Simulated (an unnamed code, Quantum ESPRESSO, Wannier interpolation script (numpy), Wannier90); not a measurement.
# honeycomb Pb sheet capped with H on both sides: topological class of the filled bands

Do the filled bands of honeycomb Pb sheet capped with H on both sides carry a topological index?

Method: PBE, plane waves, spinors with spin–orbit coupling, in the unnamed code.

## (1) Starting point

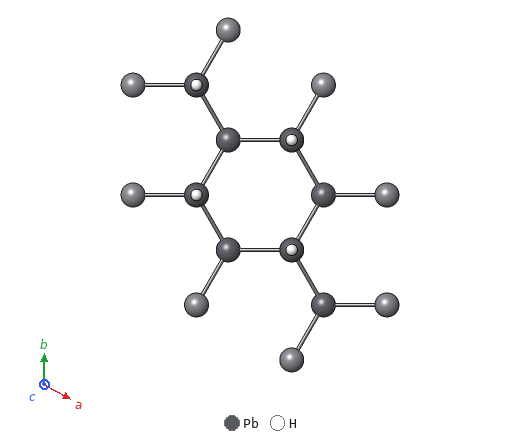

The starting structure, seen from above (lead dark grey, hydrogen white). 2×2×1 cells are drawn. Some periodic images of atoms are drawn too.

The cell holds 4 atoms: 2 Pb and 2 H. Its edges and angles: a = 5.282 Å, b = 5.282 Å, c = 17.040 Å, α = 90.0°, β = 90.0°, γ = 120.0°. own sheet built from covalent radii, 13 A of vacuum; start for a relaxation. Vacuum lies along c.

 

## (2) Coarse relaxation

The built sheet is only a guess, so atoms and in-plane cell are relaxed first, cheaply: no spin–orbit coupling and a coarse mesh. The height of the cell is held.

Contents of input.yaml:

```yaml
crystal:
  lattice:
    - [5.281864, 0.0, 0.0]
    - [-2.640932, 4.574229, 0.0]
    - [0.0, 0.0, 17.04]
  atoms:
    - { symbol: Pb, position: [0.33333333, 0.66666667, 0.51467136] }
    - { symbol: Pb, position: [0.66666667, 0.33333333, 0.48532864] }
    - { symbol: H, position: [0.33333333, 0.66666667, 0.6185446] }
    - { symbol: H, position: [0.66666667, 0.33333333, 0.3814554] }
kpoints:
  mp_grid: { grid: [4, 4, 1] }
scf:
  occupations: { method: fermi_dirac, width: 0.05 }
  max_iter: 100
hamiltonian:
  xc: pbe
relax:
  adjacent_minimum: "off"
  f_tol: 0.05
  max_steps: 40
  cell: { fix: [c, alpha, beta] }
```

Started as:

```bash
$ dft run input.yaml --threads 4 --pin off --max-ram 10240MiB --backend cpu --events-out ev --progress --plain --runs-dir out
```

Numbers of over 12 decimals in the logs are rounded to 6 here.

What it wrote:

```text
Engine: dft, aarch64-unknown-linux-gnu
Pseudopotentials: kind: paw
Pseudopotential: Pb, paw, valence charge 14, recommended cutoff 420 eV (normal), Pb.paw
Pseudopotential: H, paw, valence charge 1, recommended cutoff 420 eV (normal), H.paw
Functional definition: PBE
  parameter kappa = 0.804
  parameter beta = 0.066725
  exchange = pbe_x(kappa = kappa, mu = beta*pi^2/3)
[...]
cell:  # Å, volume = 380.3842 Å³
    - [5.077046, 0.0, 0.0]
    - [-2.538523, 4.396851, 0.0]
    - [0.0, 0.0, 17.04]
  atoms:
    - { symbol: Pb, position: [0.333333, 0.666667, 0.522426] }
    - { symbol: Pb, position: [0.666667, 0.333333, 0.477574] }
    - { symbol: H, position: [0.333333, 0.666667, 0.629250] }
    - { symbol: H, position: [0.666667, 0.333333, 0.370750] }
[key lines of the parts left out:]
SCF converged after 6 iterations
Free energy (F): -23842.658278 eV
Fermi energy:    -2.419803 eV
P = ⅓ Tr σ = -0.0031 GPa (-0.031 kbar)
```

Wall time 3.2 s (4 threads of Arm Neoverse V2, shared host); peak memory 0.54 GiB.

Relaxation path:

| step | energy less that of the first step (eV) | largest force component (eV/Å) | pressure (GPa) | volume (Å³) |
| --- | --- | --- | --- | --- |
| 1 | 0.0000 | 0.6542 | 0.09 | 411.69 |
| 2 | -0.0884 | 0.0918 | -0.36 | 405.26 |
| 3 | -0.1063 | 0.0753 | -0.26 | 399.47 |
| 4 | -0.1269 | 0.1321 | -0.02 | 383.26 |
| 5 | -0.1296 | 0.0392 | 0.00 | 380.38 |
| 6* | -0.1277 | 0.0388 | 0.00 | 380.38 |

Relaxation steps marked * repeat the geometry before them on a plane-wave basis chosen anew for their cell, so energy and pressure can jump there.

Forces are held to the 12 operations that the run works with; a distortion that breaks them can't arise in this run.

| cell as run | before | after | change |
| --- | --- | --- | --- |
| a (Å) | 5.282 | 5.077 | -3.9 % |
| b (Å) | 5.282 | 5.077 | -3.9 % |

The atoms that moved most (Å, along periodic axes as changes of fractional coordinates times the final cell, across vacuum about the mean position):

| atom | dx | dy | dz | length |
| --- | --- | --- | --- | --- |
| H4 | 0.000 | 0.000 | -0.182 | 0.182 |
| H3 | 0.000 | 0.000 | 0.182 | 0.182 |
| Pb1 | 0.000 | 0.000 | 0.132 | 0.132 |
| Pb2 | 0.000 | 0.000 | -0.132 | 0.132 |

## (3) Relaxation

A finer mesh and a tighter force limit carry the relaxation on; a new start also renews the basis for the changed cell.

Contents of input.yaml:

```yaml
crystal:
  lattice:
    - [5.0770461332, 0.0, 0.0]
    - [-2.5385230666, 4.3968509275, 0.0]
    - [0.0, 0.0, 17.04]
  atoms:
    - { symbol: Pb, position: [0.3333333333, 0.6666666667, 0.5224259926] }
    - { symbol: Pb, position: [0.6666666667, 0.3333333333, 0.4775740074] }
    - { symbol: H, position: [0.3333333333, 0.6666666667, 0.6292499231] }
    - { symbol: H, position: [0.6666666667, 0.3333333333, 0.3707500769] }
kpoints:
  mp_grid: { grid: [6, 6, 1] }
scf:
  occupations: { method: fermi_dirac, width: 0.05 }
  max_iter: 100
hamiltonian:
  xc: pbe
relax:
  adjacent_minimum: "off"
  f_tol: 0.01
  max_steps: 60
  cell: { fix: [c, alpha, beta] }
```

What it wrote:

```text
[...]
Crystal: 4 atoms, lattice volume = 380.384 Å³
Basis set: ecut = 420 eV, 7455 PW (Γ), exchange–correlation on 72×72×240 points (8 copies of the dense FFT grid, shifted against one another)
Bands: 19, of which v1, the nominal top of the filled ones, is band 15 counted from 1 (14 counted from 0)
Symmetry: 12 space group operations
[...]
k-points: 7 of 36
[...]
--- Relaxed structure (5 steps of the walk, 4 accepted, 1 SCFs on fresh bases) ---
[...]
cell:  # Å, volume = 375.3426 Å³
    - [5.043288, 0.0, 0]
    - [-2.521644, 4.367616, 0]
    - [0, 0, 17.04]
  atoms:
    - { symbol: Pb, position: [0.333333, 0.666667, 0.523494] }
    - { symbol: Pb, position: [0.666667, 0.333333, 0.476506] }
    - { symbol: H, position: [0.333333, 0.666667, 0.630132] }
    - { symbol: H, position: [0.666667, 0.333333, 0.369868] }
[key lines of the parts left out:]
SCF converged after 5 iterations
Free energy (F): -23842.709771 eV
Fermi energy:    -2.333406 eV
P = ⅓ Tr σ = -0.0023 GPa (-0.023 kbar)
```

Elapsed: 4.2 s, on 4 threads; peak memory 0.59 GiB; 15 s of CPU time.

Relaxation path:

| step | energy less that of the first step (eV) | largest force component (eV/Å) | pressure (GPa) | volume (Å³) |
| --- | --- | --- | --- | --- |
| 1 | 0.0000 | 0.0569 | -0.05 | 380.38 |
| 2 | 0.0304 | 0.4066 | -0.21 | 377.29 |
| 3 | -0.0015 | 0.0026 | -0.04 | 378.46 |
| 4 | -0.0022 | 0.0125 | -0.02 | 376.29 |
| 5 | -0.0024 | 0.0046 | 0.00 | 375.34 |
| 6* | -0.0020 | 0.0047 | 0.00 | 375.34 |

Relaxation steps marked * repeat the geometry before them on a plane-wave basis chosen anew for their cell, so energy and pressure can jump there. Relaxation step 2 was tried and not accepted.

The run keeps the 12 symmetry operations that it works with, so distortions that break them were not tested.

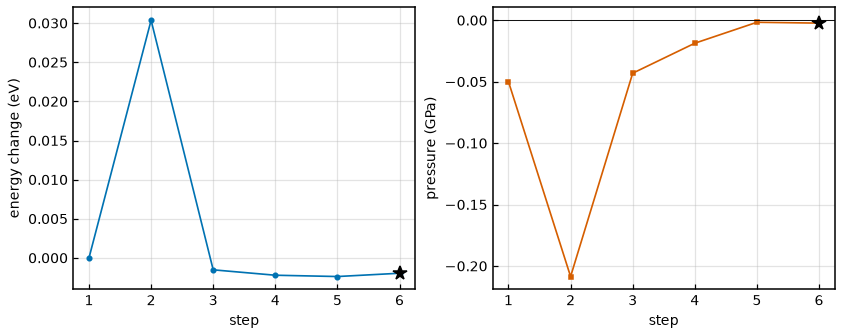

Energy and pressure along the relaxation. Stars mark steps on a basis chosen anew.

| cell as run | before | after | change |
| --- | --- | --- | --- |
| a (Å) | 5.077 | 5.043 | -0.7 % |
| b (Å) | 5.077 | 5.043 | -0.7 % |

The atoms that moved most (Å, along periodic axes as changes of fractional coordinates times the final cell, across vacuum about the mean position):

| atom | dx | dy | dz | length |
| --- | --- | --- | --- | --- |
| Pb2 | 0.000 | 0.000 | -0.018 | 0.018 |
| Pb1 | 0.000 | 0.000 | 0.018 | 0.018 |
| H3 | 0.000 | 0.000 | 0.015 | 0.015 |
| H4 | 0.000 | 0.000 | -0.015 | 0.015 |

Final coordinates:

```xyz
4
Lattice="5.0433 0.0000 0.0000 -2.5216 4.3676 0.0000 0.0000 0.0000 17.0400" Properties=species:S:1:pos:R:3
Pb    0.0000    2.9117    8.9203
Pb    2.5216    1.4559    8.1197
H     0.0000    2.9117   10.7374
H     2.5216    1.4559    6.3026
```

## (4) The state with spin–orbit coupling, the unnamed code

Spin–orbit coupling can change the order of the bands, so the run uses two-component states.

Contents of input.yaml:

```yaml
crystal:
  lattice:
    - [5.0432883731, 0.0, 0.0]
    - [-2.5216441865, 4.3676158497, 0.0]
    - [0.0, 0.0, 17.04]
  atoms:
    - { symbol: Pb, position: [0.3333333333, 0.6666666667, 0.523494408] }
    - { symbol: Pb, position: [0.6666666667, 0.3333333333, 0.476505592] }
    - { symbol: H, position: [0.3333333333, 0.6666666667, 0.6301319028] }
    - { symbol: H, position: [0.6666666667, 0.3333333333, 0.3698680972] }
kpoints:
  mp_grid: { grid: [5, 5, 1] }
  band_path:
    path:
      - [0.0, 0.0, 0.0]
      - [0.5, 0.0, 0.0]
      - [0.3333333333, 0.3333333333, 0.0]
      - [0.0, 0.0, 0.0]
    npoints: 15
scf:
  occupations: { method: fermi_dirac, width: 0.05 }
  n_extra_bands: 12
  max_iter: 120
hamiltonian:
  xc: pbe
magnetization:
  noncollinear: true
  spin_orbit: true
output:
  write_bands: true
  eigenvalues: true
checkpoint:
  write: ck
```

What it wrote:

```text
[...]
non-collinear run that drives no moment, with spin-orbit: no starting moment large enough to seed its density (crystal.atoms[].spin), no starting occupations that ask for one, no magnetisation constraint and no magnetic field, so the semilocal B_xc is pinned to zero
Crystal: 4 atoms, lattice volume = 375.343 Å³
Basis set: ecut = 420 eV, 7383 PW (Γ)
[...]
k-point 0: bands = [... 26 lower, -3.6398, -3.6398, -2.8409, -2.8409, -1.6679, -1.6679, 0.3959, 0.3959, ... 8 higher]
  k-point 1: bands = [... 26 lower, -4.3325, -4.3325, -2.8094, -2.8094, -1.4367, -1.4367, 0.7500, 0.7500, ... 8 higher]
  k-point 2: bands = [... 26 lower, -4.6448, -4.6448, -3.2502, -3.2502, -1.4555, -1.4555, 1.0721, 1.0721, ... 8 higher]
  k-point 4: bands = [... 26 lower, -4.7825, -4.7825, -3.9400, -3.9400, -0.2799, -0.2799, 1.0971, 1.0971, ... 8 higher]
[key lines of the parts left out:]
SCF converged after 7 iterations
Magnetization: |M| = 0.0000 μB,  M = (+0.0000, +0.0000, +0.0000) μB
Free energy (F): -23920.135060 eV
Fermi energy:    -2.195127 eV
```

Elapsed: 21 s, on 4 threads; peak memory 1.4 GiB.

Numbers from this step:

```yaml
fermi_energy: -2.195 eV
gap_the_smaller_of_mesh_and_path: 1.026 eV
```

The run, held to time reversal, converged; its Fermi energy lies at -2.20 eV on this program's zero.

## (5) Topological invariants

The run restarts from the converged density, follows the filled states over planes of the zone, and reads parities where the symmetry of the state allows it.

input.yaml, the sections that differ from step 4:

```yaml
kpoints:
  mp_grid: { grid: [5, 5, 1] }
checkpoint:
  read: ck
output:
  topological_invariants: true
# crystal, scf, hamiltonian, magnetization: as in step 4
```

What it wrote:

```text
[...]
Crystal: 4 atoms, lattice volume = 375.343 Å³
Basis set: ecut = 420 eV, 7383 PW (Γ)
Bands: 42, of which v1, the nominal top of the filled ones, is band 30 counted from 1 (29 counted from 0)
Symmetry: 12 space group operations + 12 with time reversal
[...]
k-points: 5 of 25
[...]
--- Topological invariants of the lowest 30 bands, as many as the electrons (of this functional, at the state reached) ---
  two sampled axes: the sheet's index is ν = 1
  bands 30 and 31 are separated throughout the plane, as estimated from the states at the SCF's k-points
  smallest direct gap kept (no minimum is searched for): 1.0791 eV, known to 6.3e-4 eV, at k = (0.0073, 0.9000, 0.0000) in reciprocal vectors
  plane       ν
  k3 = 0      1
[key lines of the parts left out:]
Converged-ψ floor refinement (derivative, response, wavefunction or occupation consumer): ⟨swp⟩=9.2  Hψ=1042  notcnv=0
SCF converged after 3 iterations
Magnetization: |M| = 0.0000 μB,  M = (+0.0000, +0.0000, +0.0000) μB
Free energy (F): -23920.135060 eV
Fermi energy:    -2.195091 eV
```

Wall time 15 s (4 threads); peak memory 1.2 GiB.

Planes of the zone:

| normal | place | result |
| --- | --- | --- |
| b3 | centre | ν = 1 |

Odd-parity filled bands at the time-reversal-invariant points:

| k | odd bands |
| --- | --- |
| (0.0, 0.0, 0.0) | 14 |
| (0.0, 0.5, 0.0) | 16 |
| (0.5, 0.0, 0.0) | 16 |
| (0.5, 0.5, 0.0) | 16 |

The Z₂ index is 1: the filled bands are those of a quantum spin Hall system, with protected edge states across the direct gap.

## (6) Outcome

| Item | Value |
| --- | --- |
| direct gap between filled and empty bands | open |
| Z₂ index of the sheet | 1 |

The Z₂ index is 1: the filled bands are those of a quantum spin Hall system, with protected edge states across the direct gap. Semilocal functionals can invert narrow gaps falsely.

[Logs and program files are shortened in this print: banners, set-up blocks, solver, clock and traceback lines can be left out without a mark of their own.]

[Logs are printed without paths, hosts, clocks, repeated set-up lines and the standing remarks that a program may print on its own settings, such as how far it seeks lower states.]

[Hosts, paths, dates, database ids (printed as entryN), source tags and the programs' standing remarks are cut or masked in the printed files.]

[Where a cell is said to come from a database of computed structures, the database is the Materials Project.]

[Lattice constants of own cells that a recipe calls measured were typed without a cited source.]

[This study's Quantum ESPRESSO runs used version 7.5.]
